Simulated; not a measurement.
A ladder of methods for BSiH5 (BH2(SiH3))

The species is BSiH5 (7 atoms), meant as a singlet with charge 0. SMILES: `[H]B([H])[SiH3]`. The coordinates come from a GFN2-xTB relaxation.

```
atom    x (Å)    y (Å)    z (Å)
   B   0.5955   1.0386   0.0060
   H   1.7651   1.0769   0.0274
   H   0.0392   2.0670  -0.0480
  Si  -0.3777  -0.6580   0.0184
   H  -1.7138  -0.6057   0.6330
   H   0.3005  -1.7642   0.7131
   H  -0.6090  -1.1546  -1.3498
```

Quantity: the vertical ionisation energy (to the doublet cation), in eV. The values are calculated.

```
           level                    kind  program  value (eV)  less FCI/STO-3G  CPU time (all runs)
       HF/STO-3G            Hartree–Fock  unnamed        9.35            +0.01               0.22 s
   r2SCAN/STO-3G                meta-GGA  unnamed        9.99            +0.65                8.4 s
    B3LYP/STO-3G           global hybrid  unnamed       10.10            +0.76                4.4 s
CAM-B3LYP/STO-3G  range-separated hybrid  unnamed       10.13            +0.79                4.5 s
  wB97M-V/STO-3G  range-separated hybrid  unnamed       10.12            +0.78                 52 s
   B2PLYP/STO-3G           double hybrid  unnamed        9.87            +0.53                4.1 s
     CCSD/STO-3G   coupled cluster or CI  unnamed        9.36            +0.02               0.33 s
    CCSDT/STO-3G   coupled cluster or CI  unnamed        9.34             0.00               0.93 s
      FCI/STO-3G      exact in the basis  unnamed        9.34             0.00                 36 s
```

FCI/STO-3G is exact within its basis and frozen core, so for wave-function methods in that basis the difference is their error; functionals converge differently with the basis, so for them it is only a difference. The values span 9.34 to 10.13 eV. All rows use very small basis sets, so none should be taken for the real molecule's value. Times are those of the runs behind each value, whatever else they computed, on shared processors: orders of magnitude only.

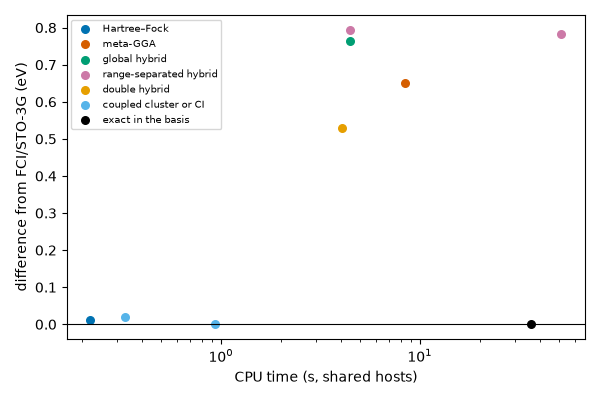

Difference from FCI/STO-3G against processor time, one point a level.

Cost: 18 timed runs behind this (inputs of 7 atoms) took 0.08 to 35 s of wall time each (median 1.7 s), on one thread of Arm Neoverse V2. Launch command of the longest: `dft run molecule.yaml --threads 1 --pin off --max-ram 2610MiB --events-out events.jsonl --progress --plain --runs-dir runs`. The hosts were shared with other jobs. The program was a development build.
